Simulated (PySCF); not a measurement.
# What a change does: NMR shielding calculation on Si₅H₁₂

System: Si₅H₁₂, SMILES [SiH3][Si]([SiH3])([SiH3])[SiH3].
Method of run 1: GIAO PBE0/STO-3G NMR shielding, non-relativistic, gas phase (PySCF 2.14.0).

The geometry comes from this level: PBE0-D3(BJ)/def2-SVP. Text and figures count atoms from 1; the logs count them from 0 in places.

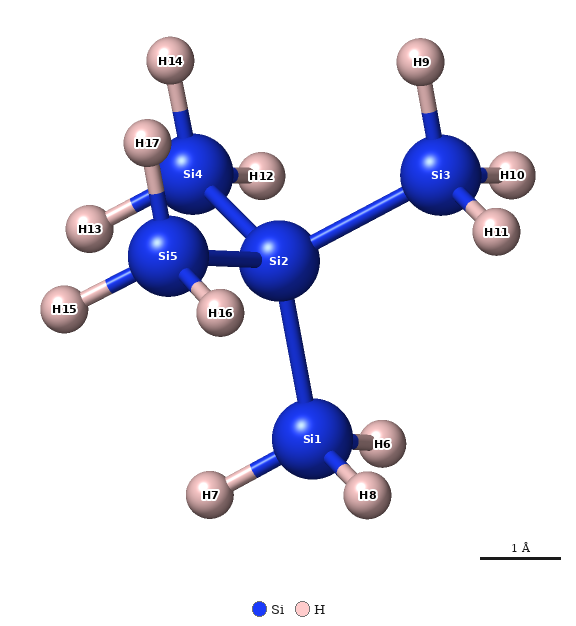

Figure 1. The structure (ball-and-stick view, seen at a tilt; atoms are numbered from 1 in the order of the input). Bond lengths as drawn: H–Si 1.50 Å and Si–Si 2.34 Å.

### The input, run 1
```
{"job": {"kind": "nmr", "xc": "PBE0", "basis": "STO-3G", "pop": true}, "charge": 0, "multiplicity": 1}
Si    -0.205077    -1.024987    -2.094479
Si    -0.009245     0.008737    -0.001158
Si    -0.131402     2.333321    -0.259426
Si    -1.728606    -0.735277     1.404673
Si     2.051774    -0.563160     0.955824
H     -1.521901    -0.684530    -2.716626
H     -0.113394    -2.510278    -1.943257
H      0.891206    -0.560653    -2.999899
H      0.027576     3.007752     1.065978
H     -1.453741     2.718672    -0.842541
H      0.956224     2.801348    -1.173527
H     -3.061912    -0.389899     0.821520
H     -1.643891    -2.219398     1.571986
H     -1.608569    -0.090989     2.749138
H      2.134595    -2.044674     1.144588
H      3.174645    -0.124924     0.070354
H      2.199179     0.102400     2.287272
```

The first line tells a small driver script what to run in PySCF; the rest is the geometry in Å.

Launched with:
```bash
OMP_NUM_THREADS=1 python <driver script> task.json out
```

Hardware: 1 CPU thread, shared host.

### Output (run 1)
```
coarse grid: 15560 points
cycle   1  E = -1437.3899097883  dE = -1.290e+00  |g| = 1.374e-01  |ddm| = 4.228e+00
cycle   2  E = -1437.3937021147  dE = -3.792e-03  |g| = 1.088e-01  |ddm| = 4.475e-01
cycle   3  E = -1437.3983397878  dE = -4.638e-03  |g| = 1.101e-02  |ddm| = 2.092e-01
cycle   4  E = -1437.3983846968  dE = -4.491e-05  |g| = 4.225e-03  |ddm| = 2.873e-02
cycle   5  E = -1437.3983927396  dE = -8.043e-06  |g| = 1.800e-04  |ddm| = 8.573e-03
final grid: 124096 points
cycle   6  E = -1437.3341915657  dE = -2.859e-06  |g| = 1.259e-03  |ddm| = 6.897e-03
cycle   7  E = -1437.3341919650  dE = -3.992e-07  |g| = 8.752e-04  |ddm| = 3.954e-03
cycle   8  E = -1437.3341922968  dE = -3.318e-07  |g| = 6.802e-05  |ddm| = 1.630e-03
cycle   9  E = -1437.3341922985  dE = -1.739e-09  |g| = 1.833e-05  |ddm| = 1.602e-04
cycle  10  E = -1437.3341922987  dE = -1.460e-10  |g| = 4.330e-07  |ddm| = 3.527e-05
converged SCF energy = -1437.3341922987

GIAO shielding tensors (ppm)
atom      isotropic    diamagn.    paramagn.     s11        s22        s33       span
  0 Si     593.499     872.095    -278.596    581.417    581.775    617.304     35.888
  1 Si     611.125     877.127    -266.002    609.314    611.328    612.732      3.418
  2 Si     593.628     872.061    -278.432    581.517    582.065    617.304     35.787
  3 Si     593.550     872.085    -278.536    581.483    581.855    617.311     35.828
  4 Si     593.407     872.133    -278.726    581.245    581.664    617.311     36.066
  5 H       31.149      32.462      -1.313     27.133     28.714     37.602     10.469
  6 H       31.143      32.502      -1.360     27.103     28.738     37.588     10.485
  7 H       31.143      32.494      -1.351     27.111     28.729     37.588     10.476
  8 H       31.144      32.457      -1.313     27.107     28.729     37.596     10.489
  9 H       31.145      32.433      -1.287     27.122     28.714     37.600     10.479
 10 H       31.141      32.474      -1.333     27.103     28.741     37.578     10.475
 11 H       31.148      32.447      -1.298     27.124     28.705     37.616     10.492
 12 H       31.139      32.507      -1.367     27.103     28.742     37.574     10.471
 13 H       31.147      32.475      -1.328     27.117     28.728     37.596     10.478
 14 H       31.143      32.534      -1.391     27.110     28.737     37.583     10.473
 15 H       31.149      32.503      -1.353     27.127     28.714     37.606     10.480
 16 H       31.145      32.517      -1.372     27.118     28.728     37.589     10.471
```

The input of run 2 differs as follows (lines with − go, lines with + come):
```diff
-"basis": "STO-3G"
+"basis": "def2-SVP"
```

How does run 2 compare with run 1?

The total energy of run 2 is 10202.0 kcal/mol lower, which measures the change of settings and not a stability. The HOMO goes from −5.56 to −8.05 eV. The LUMO goes from 5.14 to −0.15 eV. Of all shieldings, the largest change is that of Si3, by −91.4 ppm. The number of SCF iterations is the same. The basis functions go from 57 to 150.

### Output (run 2)
```
coarse grid: 15560 points
cycle   1  E = -1453.4081634020  dE = -4.381e-01  |g| = 1.364e-01  |ddm| = 3.587e+00
cycle   2  E = -1453.4129087613  dE = -4.745e-03  |g| = 5.318e-02  |ddm| = 2.685e-01
cycle   3  E = -1453.4136896760  dE = -7.809e-04  |g| = 2.961e-02  |ddm| = 1.338e-01
cycle   4  E = -1453.4140543417  dE = -3.647e-04  |g| = 4.852e-03  |ddm| = 5.320e-02
cycle   5  E = -1453.4140623853  dE = -8.044e-06  |g| = 6.440e-04  |ddm| = 9.397e-03
final grid: 124096 points
cycle   6  E = -1453.5920636758  dE = -6.495e-06  |g| = 8.185e-04  |ddm| = 1.723e-02
cycle   7  E = -1453.5920637913  dE = -1.155e-07  |g| = 5.822e-04  |ddm| = 2.614e-03
cycle   8  E = -1453.5920639251  dE = -1.339e-07  |g| = 1.186e-04  |ddm| = 1.102e-03
cycle   9  E = -1453.5920639308  dE = -5.610e-09  |g| = 3.019e-05  |ddm| = 2.382e-04
cycle  10  E = -1453.5920639311  dE = -3.324e-10  |g| = 1.900e-06  |ddm| = 5.834e-05
converged SCF energy = -1453.5920639311

GIAO shielding tensors (ppm)
atom      isotropic    diamagn.    paramagn.     s11        s22        s33       span
  0 Si     502.234     880.729    -378.495    489.910    490.441    526.351     36.441
  1 Si     559.925     885.095    -325.169    558.901    559.996    560.879      1.978
  2 Si     502.255     880.705    -378.450    490.051    490.579    526.134     36.083
  3 Si     502.281     880.725    -378.444    489.916    490.484    526.444     36.528
  4 Si     502.272     880.759    -378.487    489.964    490.253    526.598     36.633
  5 H       27.599      29.804      -2.205     24.107     25.457     33.234      9.127
  6 H       27.603      29.822      -2.219     24.106     25.484     33.219      9.114
  7 H       27.601      29.818      -2.217     24.105     25.474     33.224      9.119
  8 H       27.600      29.792      -2.192     24.097     25.475     33.228      9.131
  9 H       27.596      29.777      -2.182     24.095     25.456     33.235      9.140
 10 H       27.600      29.802      -2.202     24.103     25.485     33.211      9.108
 11 H       27.596      29.789      -2.193     24.092     25.446     33.250      9.157
 12 H       27.605      29.827      -2.222     24.114     25.493     33.208      9.093
 13 H       27.603      29.809      -2.206     24.110     25.474     33.226      9.117
 14 H       27.606      29.852      -2.246     24.117     25.484     33.217      9.101
 15 H       27.603      29.831      -2.228     24.110     25.458     33.241      9.131
 16 H       27.603      29.845      -2.242     24.113     25.473     33.222      9.108
```

### The two runs side by side

```tsv
quantity	run 1	run 2
outcome	converged	converged
total energy (hartree)	−1437.334192	−1453.592064
HOMO (eV)	−5.56	−8.05
LUMO (eV)	5.14	−0.15
dipole moment (D)	0.03	0.02
shielding of Si1 (ppm)	593.5	502.2
shielding of Si2 (ppm)	611.1	559.9
shielding of Si3 (ppm)	593.6	502.3
shielding of Si4 (ppm)	593.5	502.3
shielding of Si5 (ppm)	593.4	502.3
shielding of H6 (ppm)	31.1	27.6
shielding of H12 (ppm)	31.1	27.6
SCF iterations	10	10
basis functions	57	150
wall time (shared host)	5.4 s	16 s
```

Hardware for the timed runs behind this: one thread of Intel Xeon Platinum 8375C. The machines were shared with other jobs.
